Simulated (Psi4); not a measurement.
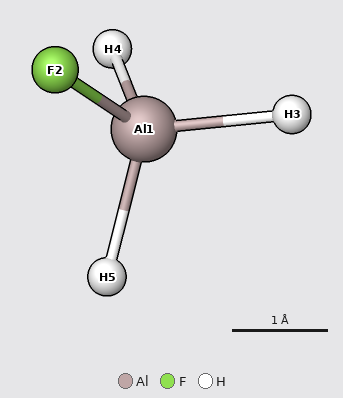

Figure 1. The structure as given in the input (ball-and-stick view, seen at a tilt; atoms are numbered from 1 in the order of the input). Sticks mark near contacts.

# Property calculation of AlH₃F (charge −1)

- system: AlH₃F, charge −1, SMILES [H][Al-]([H])([H])[F]
- method: PBEsol/aug-cc-pCVDZ, RKS (Psi4 1.11)

The geometry comes from this level: GFN2-xTB.

## Input (calc.in)
```
memory 1600 MB

molecule system {
  -1 1
  Al
  F 1 1.695635
  H 1 1.614109 2 108.12082
  H 1 1.614615 3 110.72353 2 118.31654
  H 1 1.614044 3 110.76822 4 123.34711
  units angstrom
}

set reference rks
set scf_type dfdirj+link
set e_convergence 1e-07
set scf_initial_accelerator adiis

e_tot, wfn = energy("pbesol/aug-cc-pCVDZ", return_wfn=True)
oeprop(wfn, "NO_OCCUPATIONS", "QUADRUPOLE", "LOWDIN_CHARGES", "WIBERG_LOWDIN_INDICES", "MULLIKEN_CHARGES", title="PBESOL")
```

Hardware: 1 thread of Intel Xeon (Sapphire Rapids), 64 GiB of memory available, shared host.

Run as:
```bash
psi4 -n 1 calc.in calc.out
```

## What the program printed
```
Psi4 1.11 release

   => Loading Basis Set <=

    Name: AUG-CC-PCVDZ
    Role: ORBITAL
    Keyword: BASIS

         ---------------------------------------------------------
                                   SCF
                              RKS Reference
                        1 Threads,   1525 MiB Core
         ---------------------------------------------------------

  ==> Geometry <==

    Molecular point group: c1
    Full point group: C1

    Geometry (in Angstrom), charge = -1, multiplicity = 1:

       Center              X                  Y                   Z               Mass
    ------------   -----------------  -----------------  -----------------  -----------------
         AL           0.000022835356    -0.000031348593    -0.626377697160    26.981538530000
         F            0.000022835356    -0.000031348593     1.069257302840    18.998403162730
         H            0.000022835356     1.534022325831    -1.128400792113     1.007825032230
         H           -1.329421065533    -0.765833475891    -1.129475713893     1.007825032230
         H            1.328356414077    -0.766758634936    -1.129167122224     1.007825032230

  Running in c1 symmetry.

  Rotational constants: A =      2.36938  B =      0.42445  C =      0.42440 [cm^-1]
  Rotational constants: A =  71032.31067  B =  12724.68475  C =  12723.29200 [MHz]
  Nuclear repulsion =   55.225959031597434

  Charge       = -1
  Multiplicity = 1
  Electrons    = 26
  Nalpha       = 13
  Nbeta        = 13

  ==> Algorithm <==

  SCF Algorithm Type is DFDIRJ+LINK.
  DIIS enabled.
  MOM disabled.
  Fractional occupation disabled.
  Guess Type is SAD.
  Energy threshold   = 1.00e-07
  Density threshold  = 1.00e-06
  Integral threshold = 1.00e-12

  ==> Primary Basis <==

  Basis Set: AUG-CC-PCVDZ
    Blend: AUG-CC-PCVDZ
    Number of shells: 40
    Number of basis functions: 90
    Number of Cartesian functions: 95
    Spherical Harmonics?: true
    Max angular momentum: 2

  ==> DFT Potential <==

   => LibXC <=

    Version 7.1.2

   => Composite Functional: PBE-SOL <=

    Perdew, Burke & Ernzerhof exchange (solids)

    Deriv               =              1
    GGA                 =           TRUE
    Meta                =          FALSE

    Exchange Hybrid     =          FALSE
    MP2 Hybrid          =          FALSE

   => Exchange Functionals <=

    1.0000   XC_GGA_X_PBE_SOL

   => Correlation Functionals <=

    1.0000   XC_GGA_C_PBE_SOL

   => LibXC Density Thresholds  <==

    XC_GGA_C_PBE_SOL:  1.00E-12
    XC_GGA_X_PBE_SOL:  1.00E-15

   => Molecular Quadrature <=

    Radial Scheme          =       TREUTLER
    Pruning Scheme         =           NONE
    Nuclear Scheme         =       TREUTLER

    Blocking Scheme        =         OCTREE
    BS radius alpha        =              1
    Pruning alpha          =              1
    Radial Points          =             75
    Spherical Points       =            302
    Total Points           =         110910
    Total Blocks           =            879
    Max Points             =            256
    Max Functions          =             90
    Weights Tolerance      =       1.00E-15

   => Loading Basis Set <=

    Name: (AUG-CC-PCVDZ AUX)
    Role: JKFIT
    Keyword: DF_BASIS_SCF

  ==> Integral Setup <==

  INFO: A K algorithm (LinK) was specified in SCF_TYPE, but the current method does not use a K matrix!
  Thus, the specified K algorithm will be unused.

  ==> CompositeJK: Mix-and-Match J+K Algorithm Combos <==

    J tasked:                  Yes
    J algorithm:           DF-DirJ
    K tasked:                   No
    wK tasked:                  No
    Integrals threads:           1
    Memory [MiB]:              892
    Incremental Fock:           No
    Screening Type:           CSAM

  ==> DF-DirJ: Integral-Direct Density-Fitted J <==

    J Screening Cutoff:      1E-12

  Cached 100.0% of DFT collocation blocks in 0.246 [GiB].

  Minimum eigenvalue in the overlap matrix is 1.0780310022E-03.
  Reciprocal condition number of the overlap matrix is 1.5242600868E-04.
    Using symmetric orthogonalization.

  ==> Pre-Iterations <==

  SCF Guess: Superposition of Atomic Densities via on-the-fly atomic UHF (no occupation information).

   -------------------------
    Irrep   Nso     Nmo
   -------------------------
     A         90      90
   -------------------------
    Total      90      90
   -------------------------

  ==> Iterations <==

                        Total Energy        Delta E     RMS |[F,P]|

   @RKS iter SAD:  -342.52995655452594   -3.42530e+02   0.00000e+00
   @RKS iter   1:  -342.96226959803170   -4.32313e-01   6.67049e-03 ADIIS/DIIS
   @RKS iter   2:  -342.38168399586306    5.80586e-01   1.59904e-02 ADIIS/DIIS
   @RKS iter   3:  -343.12686414262646   -7.45180e-01   1.90793e-03 ADIIS/DIIS
   @RKS iter   4:  -343.14164822169920   -1.47841e-02   6.19438e-04 ADIIS/DIIS
   @RKS iter   5:  -343.14283997111710   -1.19175e-03   1.22417e-04 ADIIS/DIIS
   @RKS iter   6:  -343.14289880510671   -5.88340e-05   2.47340e-05 DIIS
   @RKS iter   7:  -343.14290061195044   -1.80684e-06   3.13972e-06 DIIS
   @RKS iter   8:  -343.14290066778142   -5.58310e-08   3.55496e-07 DIIS
  Energy and wave function converged.

  ==> Post-Iterations <==

   Electrons on quadrature grid:
      Ntotal   =   25.9999742213 ; deviation = -2.578e-05

    Orbital Energies [Eh]
    ---------------------

    Doubly Occupied:

       1A    -55.006178     2A    -23.938700     3A     -3.674264
       4A     -2.285358     5A     -2.283029     6A     -2.283026
       7A     -0.815161     8A     -0.192581     9A     -0.128130
      10A     -0.128124    11A     -0.116985    12A     -0.035619
      13A     -0.035526

    Virtual:

      14A      0.112297    15A      0.113263    16A      0.113266
      17A      0.131667    18A      0.176157    19A      0.179791
      20A      0.179797    21A      0.195475    22A      0.214725
      23A      0.214786    24A      0.246660    25A      0.246665
      26A      0.276813    27A      0.322997    28A      0.366415
      29A      0.372666    30A      0.372740    31A      0.386471
      32A      0.390290    33A      0.390302    34A      0.418088
      35A      0.418104    36A      0.454822    37A      0.454860
      38A      0.464725    39A      0.473495    40A      0.559204
      41A      0.559323    42A      0.580728    43A      0.580861
      44A      0.595269    45A      0.664253    46A      0.729540
      47A      0.737191    48A      0.737269    49A      0.853423
      50A      0.853521    51A      0.896285    52A      1.093981
      53A      1.125357    54A      1.125395    55A      1.361481
      56A      1.361570    57A      1.439576    58A      1.466326
      59A      1.466382    60A      1.582366    61A      1.582407
      62A      1.744322    63A      1.811375    64A      1.851605
      65A      1.851888    66A      1.913303    67A      1.913604
      68A      1.915095    69A      2.040736    70A      2.107855
      71A      2.108186    72A      2.518868    73A      4.580145
      74A      4.580415    75A      4.655179    76A      4.691039
      77A      4.691087    78A      5.330833    79A      5.373796
      80A      5.374094    81A      8.355155    82A      8.355179
      83A      8.361559    84A      8.361582    85A      8.406203
      86A      8.580198    87A     41.852205    88A     47.365667
      89A     47.365688    90A     47.632016

    Final Occupation by Irrep:
              A
    DOCC [    13 ]
    NA   [    13 ]
    NB   [    13 ]

  @RKS Final Energy:  -343.14290066778142

   => Energetics <=

    Nuclear Repulsion Energy =             55.2259590315974336
    One-Electron Energy =                -594.4177369994530409
    Two-Electron Energy =                 225.4127812624396938
    DFT Exchange-Correlation Energy =     -29.3639039623654767
    Empirical Dispersion Energy =           0.0000000000000000
    VV10 Nonlocal Energy =                  0.0000000000000000
    Total Energy =                       -343.1429006677814186

Computation Completed

Properties will be evaluated at   0.000000,   0.000000,   0.000000 [a0]

Properties computed using the SCF density matrix

 Multipole Moments:

 ------------------------------------------------------------------------------------
     Multipole            Electronic (a.u.)      Nuclear  (a.u.)        Total (a.u.)
 ------------------------------------------------------------------------------------

 L = 1.  Multiply by 2.5417464519 to convert [e a0] to [Debye]
 Dipole X            :          0.0020663           -0.0010194            0.0010469
 Dipole Y            :         -0.0024674            0.0013994           -0.0010679
 Dipole Z            :          4.4155058           -3.6030236            0.8124823
 Magnitude           :                                                    0.8124836

 ------------------------------------------------------------------------------------

	total time  =          5 seconds =       0.08 minutes

Properties will be evaluated at   0.000000,   0.000000,   0.000000 [a0]

Properties computed using the PBESOL density matrix

 Multipole Moments:

 ------------------------------------------------------------------------------------
     Multipole            Electronic (a.u.)      Nuclear  (a.u.)        Total (a.u.)
 ------------------------------------------------------------------------------------

 L = 1.  Multiply by 2.5417464519 to convert [e a0] to [Debye]
 Dipole X            :          0.0020663           -0.0010194            0.0010469
 Dipole Y            :         -0.0024674            0.0013994           -0.0010679
 Dipole Z            :          4.4155058           -3.6030236            0.8124823
 Magnitude           :                                                    0.8124836

 L = 2.  Multiply by 1.3450342976 to convert [e a0^2] to [Debye ang]
 Quadrupole XX       :        -34.3098632           12.6126122          -21.6972509
 Quadrupole XY       :          0.0006934           -0.0013519           -0.0006586
 Quadrupole XZ       :         -0.0086605            0.0057868           -0.0028737
 Quadrupole YY       :        -34.2923518           12.5974463          -21.6949056
 Quadrupole YZ       :          0.0014154           -0.0008908            0.0005245
 Quadrupole ZZ       :        -91.8193969           68.6157252          -23.2036717
 Traceless XX        :         19.1640074          -18.6626490            0.5013585
 Traceless YY        :         19.1815188          -18.6778150            0.5037038
 Traceless ZZ        :        -38.3455263           37.3404640           -1.0050623

 ------------------------------------------------------------------------------------
  Mulliken Charges: (a.u.)
   Center  Symbol    Alpha    Beta     Spin     Total
       1    AL     6.63057  6.63057  0.00000 -0.26113
       2     F     4.80727  4.80727  0.00000 -0.61454
       3     H     0.52064  0.52064  0.00000 -0.04128
       4     H     0.52087  0.52087  0.00000 -0.04174
       5     H     0.52066  0.52066  0.00000 -0.04132

   Total alpha = 13.00000, Total beta = 13.00000, Total charge = -1.00000

  Lowdin Charges: (a.u.)
   Center  Symbol    Alpha    Beta     Spin     Total
       1    AL     6.44170  6.44170  0.00000  0.11659
       2     F     4.73442  4.73442  0.00000 -0.46884
       3     H     0.60798  0.60798  0.00000 -0.21595
       4     H     0.60793  0.60793  0.00000 -0.21586
       5     H     0.60797  0.60797  0.00000 -0.21594

  Total alpha = 13.00000, Total beta = 13.00000, Total charge = -1.00000

  Wiberg Bond Indices using Orthogonal Lowdin Orbitals:

  Irrep: 1 Size: 5 x 5

                 1                   2                   3                   4                   5

    1     0.00000000000000     1.35791244763143     0.97592502304911     0.97582363236775     0.97600044534195
    2     1.35791244763143     0.00000000000000     0.10166613670316     0.10155220126189     0.10163211506733
    3     0.97592502304911     0.10166613670316     0.00000000000000     0.10767888765595     0.10767342742563
    4     0.97582363236775     0.10155220126189     0.10767888765595     0.00000000000000     0.10755151236713
    5     0.97600044534195     0.10163211506733     0.10767342742563     0.10755151236713     0.00000000000000

  Atomic Valences:

 #  #
 Irrep: 1
      1:    4.285661548390239
      2:    1.662762900663805
      3:    1.292943474833852
      4:    1.292606233652710
      5:    1.292857500202043

  Natural Orbital Occupations:

  Total Occupations:
  HONO-2 :   11  A    2.000
  HONO-1 :   12  A    2.000
  HONO-0 :   13  A    2.000
  LUNO+0 :   14  A    0.000
  LUNO+1 :   15  A    0.000
  LUNO+2 :   16  A    0.000
  LUNO+3 :   17  A    0.000

    Psi4 run time: 0:00:05.42
```

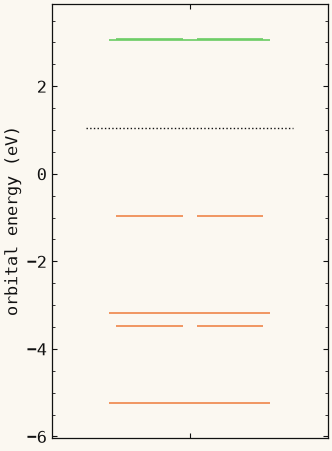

Figure 2. Orbital energies near the frontier; the dotted line parts filled from empty levels, and levels within 0.02 eV of each other stand side by side. Highest filled −0.97 eV, lowest empty 3.06 eV, 4.03 eV apart.

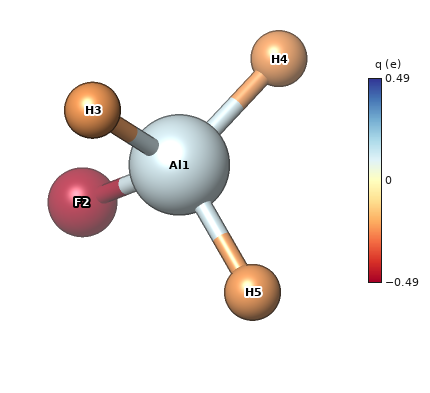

Figure 3. Löwdin charges, as the colour of each atom (ball-and-stick view, seen at a tilt; atoms are numbered from 1 in the order of the input). By element: Al +0.12, F −0.47 and H −0.22 e.

## Results in brief

| quantity | value |
| --- | --- |
| outcome | converged |
| total energy | −343.142901 hartree |
| basis functions | 90 |
| HOMO | −0.97 eV |
| LUMO | 3.06 eV |
| wall time | 6.9 s |
| peak memory | 0.56 GiB |

## Remarks

Settings chosen away from the usual ones: e_convergence set to 1e-07; scf_initial_accelerator set to adiis; scf_type set to dfdirj+link (from df).
